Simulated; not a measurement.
## Geometry relaxation, with input and output: ZrS2 (part 1 of 3)

The run: geometry relaxation of ZrS2 (slab, 6 atoms in the cell). Method and program: DFT PBE+D3(BJ), scalar-relativistic, plane waves, PAW, no spin polarisation.

The input holds or restrains some coordinates. Forces given for the steps count only the free coordinates. Figures and captions count atoms from 1; the log counts them from 0 in places.

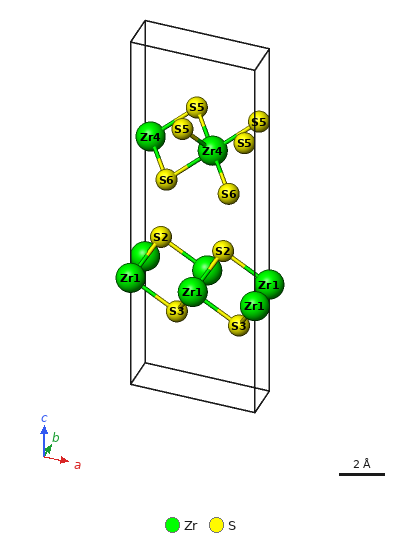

The input geometry (ball-and-stick view of the 2 × 1 repeat of the cell, with the vacuum cut short, seen slightly off an axis; atoms are numbered from 1 in the order of the input). An atom can appear more than once, as a periodic image.

### The input
```yaml
crystal:
  lattice:
    - [3.6489748174, 0.0, 0.0]
    - [-1.8244874087, 3.1601048897, 0.0]
    - [0.0, 0.0, 23.3344275201]
  atoms:
    - { symbol: Zr, position: [0.0, 0.0, 0.255346411] }
    - { symbol: S, position: [0.3333333333, 0.6666666667, 0.3176326002] }
    - { symbol: S, position: [0.6666666667, 0.3333333333, 0.1928480995] }
    - { symbol: Zr, position: [1.1666666667, 1.6666666667, 0.513196692] }
    - { symbol: S, position: [0.8333333333, 1.0, 0.5756920176] }
    - { symbol: S, position: [0.5, 1.3333333333, 0.4509035823] }
basis:
  ecutwfc: 420
kpoints:
  mp_grid: { grid: [9, 9, 1] }
hamiltonian:
  xc: pbe
  dispersion: d3bj
scf:
  occupations: { method: gaussian, width: 0.05 }
output:
  forces: true
  eigenvalues: true
relax:
  adjacent_minimum: "off"
  f_tol: 0.003
  max_steps: 20
  constraints: [{ site: 2 }, { sites: [0, 1, 3, 4, 5], fix: xy }]
efield:
  axis: 3
  dipole_correction: true
  ramp_width: 0.04
```

Run on 1 thread of Intel Xeon @ 2.50GHz (Skylake/Cascade Lake), 32 GiB of memory available, shared host.

Run as:
```bash
dft run input.yaml --threads 1 --pin off --max-ram 3072MiB --backend cpu --events-out ev --progress --plain --runs-dir out
```

### What the program printed
```
Engine: dft, x86_64-unknown-linux-gnu
Pseudopotentials: kind: paw
Pseudopotential: Zr, paw, valence charge 12, recommended cutoff 420 eV (normal), Zr.paw
Pseudopotential: S, paw, valence charge 6, recommended cutoff 420 eV (normal), S.paw
Functional definition: PBE
  parameter kappa = 0.804
  parameter beta = 0.06672455060314922
  exchange = pbe_x(kappa = kappa, mu = beta*pi^2/3)
  correlation = pbe_c(beta = beta)
Crystal: 6 atoms, lattice volume = 269.073 Å³
Basis set: ecut = 420 eV, 5189 PW (Γ), exchange–correlation on 50×50×320 points (8 copies of the dense FFT grid, shifted against one another)
Bands: 30, of which v1, the nominal top of the filled ones, is band 24 counted from 1 (23 counted from 0)
Symmetry: 1 space group operations
Space group: P1 (ITA 1), of the structure as read, at distance tolerance 6.5e-5 Å
k-points: 41 of 81 (time reversal used)
Non-local potential: Zr, projectors of the file, l = 0: 3, l = 1: 2, l = 2: 2, l = 3: 2
Non-local potential: S, projectors of the file, l = 0: 2, l = 1: 2, l = 2: 2
PAW form: soft (Blöchl's): semilocal exchange-correlation on the pseudo side does not see the compensation charge
PAW one-centre angular grid: Zr, 590 points (default); XC on 64 Gauss nodes
PAW one-centre angular grid: S, 110 points (default); XC on 64 Gauss nodes
Initial density: superposition of atomic densities (neutral atoms: chi_scale 0, normalization atom), corrected by the library's trained network
Initial wavefunctions: pseudopotential atomic-orbital guess
Functional: x = pbe(κ = 0.804, μ = 0.2195149727645171), c = pbe(β = 0.06672455060314922)
SCF iter   1: F=—  HF=-11986.993053 eV  |F-HF|=—  |Δ(HF+E_count)|=         —  Δρ=1.05e-3  dr2=1.15e-2  ethr=1.77e-3  p=0.001 e·Å  D=6.41e-4 V/Å  ΔV_dip=-0.01 eV  dr2_dipole=5.38e-9  V_vac-E_F(+/−)=5.71/5.73 eV  ⟨swp⟩=6.7  Hψ=5872  notcnv=0
efield: sawtooth ramp at fractional position 0.8643 (placed from the atoms, in the widest stretch of the axis that holds none; the zero of the levels goes with the place), width 0.0400; the density the first Hamiltonian is built on has a dipole p = 0.001 e·Å; the dipole correction subtracts the counter field D = 6.41e-4 V/Å, which shifts the + side's vacuum level by -0.01 eV against the − side's; the planar-averaged density in the ramp window peaks in size at 5.3e-5 e/Å³
preconditioner: auto → Resta (q_TF=auto, 2.047 Å⁻¹)  ε∞=4.1  [insulator: Δε(μ)=1.045 eV  Ē_g=7.221 eV  σ=0.050 eV  W_gap=1.00  n_scr=32 (ndim 8)  ℏωp=12.8 eV  f_vac=0.479  D(μ)=0.00/eV (n_scr^D=0)  ε∞_Penn≈4.1  vacuum switching on, ρ_ref=3.8e-3 e/Å³]
SCF iter   2: F=—  HF=-11986.994278 eV  |F-HF|=—  |Δ(HF+E_count)|=   1.23e-3  Δρ=6.24e-4  dr2=1.88e-3  ethr=2.40e-5  p=0.001 e·Å  D=7.09e-4 V/Å  ΔV_dip=-0.02 eV  dr2_dipole=1.55e-6  V_vac-E_F(+/−)=5.79/5.81 eV  ⟨swp⟩=2.1  Hψ=2399  notcnv=0  defer=2
SCF iter   3: F=—  HF=-11986.994452 eV  |F-HF|=—  |Δ(HF+E_count)|=   1.74e-4  Δρ=3.08e-4  dr2=4.62e-4  ethr=3.92e-6  p=0.001 e·Å  D=8.99e-4 V/Å  ΔV_dip=-0.02 eV  dr2_dipole=1.28e-7  V_vac-E_F(+/−)=5.79/5.81 eV  ⟨swp⟩=2.0  Hψ=1570  notcnv=0  defer=2
SCF iter   4: F=—  HF=-11986.994775 eV  |F-HF|=—  |Δ(HF+E_count)|=   3.23e-4  Δρ=1.46e-4  dr2=1.10e-4  ethr=9.62e-7  p=0.002 e·Å  D=1.02e-3 V/Å  ΔV_dip=-0.02 eV  dr2_dipole=6.54e-8  V_vac-E_F(+/−)=5.82/5.84 eV  ⟨swp⟩=2.2  Hψ=1553  notcnv=0  defer=2
SCF iter   5: F=—  HF=-11986.995074 eV  |F-HF|=—  |Δ(HF+E_count)|=   2.99e-4  Δρ=3.85e-5  dr2=1.70e-5  ethr=2.30e-7  p=0.002 e·Å  D=1.12e-3 V/Å  ΔV_dip=-0.03 eV  dr2_dipole=4.15e-10  V_vac-E_F(+/−)=5.83/5.86 eV  ⟨swp⟩=2.1  Hψ=1667  notcnv=0  defer=2
SCF iter   6: F=—  HF=-11986.995076 eV  |F-HF|=—  |Δ(HF+E_count)|=   2.24e-6  Δρ=2.73e-5  dr2=6.67e-6  ethr=3.53e-8  p=0.002 e·Å  D=1.14e-3 V/Å  ΔV_dip=-0.03 eV  dr2_dipole=1.17e-8  V_vac-E_F(+/−)=5.84/5.87 eV  ⟨swp⟩=2.0  Hψ=1729  notcnv=0  defer=2
SCF iter   7: F=—  HF=-11986.995075 eV  |F-HF|=—  |Δ(HF+E_count)|=   1.38e-6  Δρ=7.70e-6  dr2=2.43e-7  ethr=1.39e-8  p=0.002 e·Å  D=1.16e-3 V/Å  ΔV_dip=-0.03 eV  dr2_dipole=1.25e-9  V_vac-E_F(+/−)=5.85/5.87 eV  ⟨swp⟩=2.0  Hψ=1619  notcnv=0  defer=2
SCF iter   8: F=-11986.995075 eV  HF=-11986.995075 eV  |F-HF|=5.68e-8  |Δ(HF+E_count)|=   1.91e-8  Δρ=2.32e-6  dr2=5.05e-8  ethr=4.69e-10  p=0.002 e·Å  D=1.14e-3 V/Å  ΔV_dip=-0.03 eV  dr2_dipole=1.65e-8  V_vac-E_F(+/−)=5.85/5.87 eV  ⟨swp⟩=10.8  Hψ=5754  notcnv=0
SCF 1 converged in 8 iterations: F = -11986.995075 eV  dr2 = 5.05e-8
  greatest PAW one-centre occupation: 0.995 electrons in one spin orbital (limit 2), on the Zr atom at site 0 (counted from 0), in its partial waves of l = 0
relax step   1: F+E_penalty+E_count = -11986.99507475 eV  Δ(F+E_penalty+E_count) = +0.000e0 eV  max|allowed force component| = 4.810e-2 eV/Å  Δτ_max = 0.0000 Å  (8 SCF iters, dr2 threshold 2.25e-7 eV, accepted)
Initial density: handed on by an earlier stage of this run
Initial wavefunctions: those handed on with the density
iter 1 solved again at ethr=3.22e-4 eV; its pass at ethr=3.10e-3 eV (dr2=1.54e-1 eV) is discarded
SCF iter   1: F=—  HF=-11987.015055 eV  |F-HF|=—  |Δ(HF+E_count)|=         —  Δρ=7.10e-3  dr2=1.59e-1  ethr=3.22e-4  p=0.002 e·Å  D=1.14e-3 V/Å  ΔV_dip=-0.03 eV  dr2_dipole=1.01e-2  V_vac-E_F(+/−)=5.84/5.87 eV  ⟨swp⟩=1.7  Hψ=5577  notcnv=0  defer=62
efield: sawtooth ramp at fractional position 0.8643 (handed on by an earlier solve), width 0.0400; the density the first Hamiltonian is built on has a dipole p = 0.002 e·Å; the dipole correction subtracts the counter field D = 1.14e-3 V/Å, which shifts the + side's vacuum level by -0.03 eV against the − side's; the planar-averaged density in the ramp window peaks in size at 2.8e-7 e/Å³
preconditioner: auto → Resta (q_TF=auto, 2.047 Å⁻¹)  ε∞=4.1  [insulator: Δε(μ)=1.006 eV  Ē_g=7.230 eV  σ=0.050 eV  W_gap=1.00  n_scr=32 (ndim 8)  ℏωp=12.8 eV  f_vac=0.488  D(μ)=0.00/eV (n_scr^D=0)  ε∞_Penn≈4.1  vacuum switching on, ρ_ref=3.8e-3 e/Å³]
SCF iter   2: F=—  HF=-11986.999191 eV  |F-HF|=—  |Δ(HF+E_count)|=   1.59e-2  Δρ=3.38e-3  dr2=4.07e-2  ethr=3.22e-4  p=0.022 e·Å  D=1.50e-2 V/Å  ΔV_dip=-0.35 eV  dr2_dipole=6.36e-3  V_vac-E_F(+/−)=5.60/5.95 eV  ⟨swp⟩=2.7  Hψ=1861  notcnv=0  defer=62
SCF iter   3: F=—  HF=-11986.996445 eV  |F-HF|=—  |Δ(HF+E_count)|=   2.75e-3  Δρ=2.15e-3  dr2=1.32e-2  ethr=8.47e-5  p=0.004 e·Å  D=2.52e-3 V/Å  ΔV_dip=-0.06 eV  dr2_dipole=9.01e-4  V_vac-E_F(+/−)=5.82/5.88 eV  ⟨swp⟩=2.1  Hψ=1751  notcnv=0  defer=63
SCF iter   4: F=—  HF=-11986.996062 eV  |F-HF|=—  |Δ(HF+E_count)|=   3.82e-4  Δρ=2.94e-4  dr2=1.89e-4  ethr=2.75e-5  p=0.005 e·Å  D=3.22e-3 V/Å  ΔV_dip=-0.08 eV  dr2_dipole=3.52e-5  V_vac-E_F(+/−)=5.82/5.89 eV  ⟨swp⟩=2.6  Hψ=2245  notcnv=0  defer=64
SCF iter   5: F=—  HF=-11986.996104 eV  |F-HF|=—  |Δ(HF+E_count)|=   4.13e-5  Δρ=1.26e-4  dr2=1.50e-4  ethr=3.93e-7  p=0.003 e·Å  D=1.88e-3 V/Å  ΔV_dip=-0.04 eV  dr2_dipole=2.17e-5  V_vac-E_F(+/−)=5.84/5.88 eV  ⟨swp⟩=2.5  Hψ=2072  notcnv=0  defer=64
SCF iter   6: F=—  HF=-11986.996093 eV  |F-HF|=—  |Δ(HF+E_count)|=   1.08e-5  Δρ=3.53e-5  dr2=5.58e-6  ethr=3.12e-7  p=0.003 e·Å  D=2.17e-3 V/Å  ΔV_dip=-0.05 eV  dr2_dipole=6.15e-7  V_vac-E_F(+/−)=5.84/5.89 eV  ⟨swp⟩=2.0  Hψ=1554  notcnv=0  defer=64
SCF iter   7: F=—  HF=-11986.996284 eV  |F-HF|=—  |Δ(HF+E_count)|=   1.91e-4  Δρ=1.89e-5  dr2=3.02e-6  ethr=1.16e-8  p=0.003 e·Å  D=1.96e-3 V/Å  ΔV_dip=-0.05 eV  dr2_dipole=7.08e-9  V_vac-E_F(+/−)=5.84/5.89 eV  ⟨swp⟩=2.4  Hψ=1891  notcnv=0  defer=66
SCF iter   8: F=—  HF=-11986.996283 eV  |F-HF|=—  |Δ(HF+E_count)|=   3.99e-7  Δρ=5.58e-6  dr2=1.67e-7  ethr=6.29e-9  p=0.003 e·Å  D=1.93e-3 V/Å  ΔV_dip=-0.04 eV  dr2_dipole=1.17e-8  V_vac-E_F(+/−)=5.84/5.89 eV  ⟨swp⟩=2.0  Hψ=1613  notcnv=0  defer=66
SCF iter   9: F=-11986.996283 eV  HF=-11986.996283 eV  |F-HF|=7.55e-9  |Δ(HF+E_count)|=   6.07e-9  Δρ=2.17e-6  dr2=1.45e-8  ethr=3.01e-10  p=0.003 e·Å  D=1.88e-3 V/Å  ΔV_dip=-0.04 eV  dr2_dipole=2.65e-10  V_vac-E_F(+/−)=5.85/5.89 eV  ⟨swp⟩=11.2  Hψ=5755  notcnv=0
SCF 2 converged in 9 iterations: F = -11986.996283 eV  dr2 = 1.45e-8
  greatest PAW one-centre occupation: 0.995 electrons in one spin orbital (limit 2), on the Zr atom at site 3 (counted from 0), in its partial waves of l = 0
relax step   2: F+E_penalty+E_count = -11986.99628338 eV  Δ(F+E_penalty+E_count) = -1.209e-3 eV  max|allowed force component| = 1.277e-1 eV/Å  Δτ_max = 0.1767 Å  (9 SCF iters, dr2 threshold 1.45e-7 eV, accepted)
SCF iter   1: F=—  HF=-11987.001309 eV  |F-HF|=—  |Δ(HF+E_count)|=         —  Δρ=2.62e-3  dr2=2.17e-2  ethr=4.44e-4  p=0.003 e·Å  D=1.88e-3 V/Å  ΔV_dip=-0.04 eV  dr2_dipole=1.45e-3  V_vac-E_F(+/−)=5.85/5.89 eV  ⟨swp⟩=4.0  Hψ=3129  notcnv=0  defer=82
efield: sawtooth ramp at fractional position 0.8643 (handed on by an earlier solve), width 0.0400; the density the first Hamiltonian is built on has a dipole p = 0.003 e·Å; the dipole correction subtracts the counter field D = 1.88e-3 V/Å, which shifts the + side's vacuum level by -0.04 eV against the − side's; the planar-averaged density in the ramp window peaks in size at 1.7e-7 e/Å³
preconditioner: auto → Resta (q_TF=auto, 2.047 Å⁻¹)  ε∞=4.1  [insulator: Δε(μ)=1.030 eV  Ē_g=7.226 eV  σ=0.050 eV  W_gap=1.00  n_scr=32 (ndim 8)  ℏωp=12.8 eV  f_vac=0.483  D(μ)=0.00/eV (n_scr^D=0)  ε∞_Penn≈4.1  vacuum switching on, ρ_ref=3.8e-3 e/Å³]
SCF iter   2: F=—  HF=-11986.998973 eV  |F-HF|=—  |Δ(HF+E_count)|=   2.34e-3  Δρ=1.25e-3  dr2=5.43e-3  ethr=4.52e-5  p=-0.005 e·Å  D=-3.44e-3 V/Å  ΔV_dip=0.08 eV  dr2_dipole=7.79e-4  V_vac-E_F(+/−)=5.94/5.86 eV  ⟨swp⟩=2.1  Hψ=1982  notcnv=0  defer=82
SCF iter   3: F=—  HF=-11986.998530 eV  |F-HF|=—  |Δ(HF+E_count)|=   4.42e-4  Δρ=7.91e-4  dr2=1.71e-3  ethr=1.13e-5  p=0.001 e·Å  D=9.47e-4 V/Å  ΔV_dip=-0.02 eV  dr2_dipole=9.17e-5  V_vac-E_F(+/−)=5.86/5.88 eV  ⟨swp⟩=2.0  Hψ=1631  notcnv=0  defer=82
SCF iter   4: F=—  HF=-11986.998478 eV  |F-HF|=—  |Δ(HF+E_count)|=   5.19e-5  Δρ=1.12e-4  dr2=2.95e-5  ethr=3.55e-6  p=0.001 e·Å  D=8.69e-4 V/Å  ΔV_dip=-0.02 eV  dr2_dipole=5.18e-6  V_vac-E_F(+/−)=5.86/5.88 eV  ⟨swp⟩=2.3  Hψ=1937  notcnv=0  defer=82
SCF iter   5: F=—  HF=-11986.998522 eV  |F-HF|=—  |Δ(HF+E_count)|=   4.33e-5  Δρ=4.89e-5  dr2=1.58e-5  ethr=6.14e-8  p=0.002 e·Å  D=1.33e-3 V/Å  ΔV_dip=-0.03 eV  dr2_dipole=1.67e-6  V_vac-E_F(+/−)=5.85/5.88 eV  ⟨swp⟩=2.4  Hψ=1983  notcnv=0  defer=82
SCF iter   6: F=—  HF=-11986.998521 eV  |F-HF|=—  |Δ(HF+E_count)|=   3.84e-7  Δρ=2.26e-5  dr2=2.82e-6  ethr=3.28e-8  p=0.002 e·Å  D=1.26e-3 V/Å  ΔV_dip=-0.03 eV  dr2_dipole=1.08e-9  V_vac-E_F(+/−)=5.85/5.88 eV  ⟨swp⟩=2.1  Hψ=1402  notcnv=0  defer=82
SCF iter   7: F=-11986.998521 eV  HF=-11986.998521 eV  |F-HF|=2.33e-7  |Δ(HF+E_count)|=   1.72e-7  Δρ=6.60e-6  dr2=3.86e-7  ethr=2.12e-9  p=0.002 e·Å  D=1.33e-3 V/Å  ΔV_dip=-0.03 eV  dr2_dipole=4.04e-9  V_vac-E_F(+/−)=5.85/5.88 eV  ⟨swp⟩=11.5  Hψ=6029  notcnv=0
SCF 3 converged in 7 iterations: F = -11986.998521 eV  dr2 = 3.86e-7
relax step   3: F+E_penalty+E_count = -11986.99852090 eV  Δ(F+E_penalty+E_count) = -2.238e-3 eV  max|allowed force component| = 5.112e-3 eV/Å  Δτ_max = 0.0663 Å  (7 SCF iters, dr2 threshold 1.02e-6 eV, accepted)
iter 1 solved again at ethr=7.87e-10 eV; its pass at ethr=3.10e-3 eV (dr2=3.78e-7 eV) is discarded
SCF iter   1: F=—  HF=-11986.998525 eV  |F-HF|=—  |Δ(HF+E_count)|=         —  Δρ=6.51e-6  dr2=3.78e-7  ethr=7.87e-10  p=0.002 e·Å  D=1.33e-3 V/Å  ΔV_dip=-0.03 eV  dr2_dipole=3.52e-9  V_vac-E_F(+/−)=5.85/5.88 eV  ⟨swp⟩=1.0  Hψ=3444  notcnv=0
efield: sawtooth ramp at fractional position 0.8643 (handed on by an earlier solve), width 0.0400; the density the first Hamiltonian is built on has a dipole p = 0.002 e·Å; the dipole correction subtracts the counter field D = 1.33e-3 V/Å, which shifts the + side's vacuum level by -0.03 eV against the − side's; the planar-averaged density in the ramp window peaks in size at 2.8e-7 e/Å³
preconditioner: auto → Resta (q_TF=auto, 2.047 Å⁻¹)  ε∞=4.1  [insulator: Δε(μ)=1.030 eV  Ē_g=7.228 eV  σ=0.050 eV  W_gap=1.00  n_scr=32 (ndim 8)  ℏωp=12.8 eV  f_vac=0.484  D(μ)=0.00/eV (n_scr^D=0)  ε∞_Penn≈4.1  vacuum switching on, ρ_ref=3.8e-3 e/Å³]
SCF iter   2: F=—  HF=-11986.998521 eV  |F-HF|=—  |Δ(HF+E_count)|=   3.75e-6  Δρ=3.96e-6  dr2=9.48e-8  ethr=7.87e-10  p=0.002 e·Å  D=1.33e-3 V/Å  ΔV_dip=-0.03 eV  dr2_dipole=3.63e-8  V_vac-E_F(+/−)=5.85/5.88 eV  ⟨swp⟩=2.0  Hψ=1556  notcnv=0
SCF iter   3: F=—  HF=-11986.998521 eV  |F-HF|=—  |Δ(HF+E_count)|=  4.91e-11  Δρ=2.56e-6  dr2=5.59e-8  ethr=1.97e-10  p=0.002 e·Å  D=1.36e-3 V/Å  ΔV_dip=-0.03 eV  dr2_dipole=9.52e-11  V_vac-E_F(+/−)=5.85/5.88 eV  ⟨swp⟩=2.0  Hψ=1550  notcnv=0
SCF iter   4: F=-11986.998521 eV  HF=-11986.998521 eV  |F-HF|=1.27e-9  |Δ(HF+E_count)|=   1.44e-9  Δρ=6.24e-7  dr2=1.86e-9  ethr=1.87e-11  p=0.002 e·Å  D=1.39e-3 V/Å  ΔV_dip=-0.03 eV  dr2_dipole=1.79e-10  V_vac-E_F(+/−)=5.84/5.88 eV  ⟨swp⟩=4.0  Hψ=4879  notcnv=0
SCF 4 converged in 4 iterations: F = -11986.998521 eV  dr2 = 1.86e-9
relax step   4: F+E_penalty+E_count = -11986.99852111 eV  Δ(F+E_penalty+E_count) = -2.119e-7 eV  max|allowed force component| = 5.353e-3 eV/Å  Δτ_max = 0.0000 Å  (4 SCF iters, accepted)
```

The PBE+D3(BJ) relaxation behind this (6 atoms in its input) needed 3.2 min on one thread of Intel Xeon Platinum 8259CL (Skylake/Cascade Lake). The machine was shared, and the program was a development build.
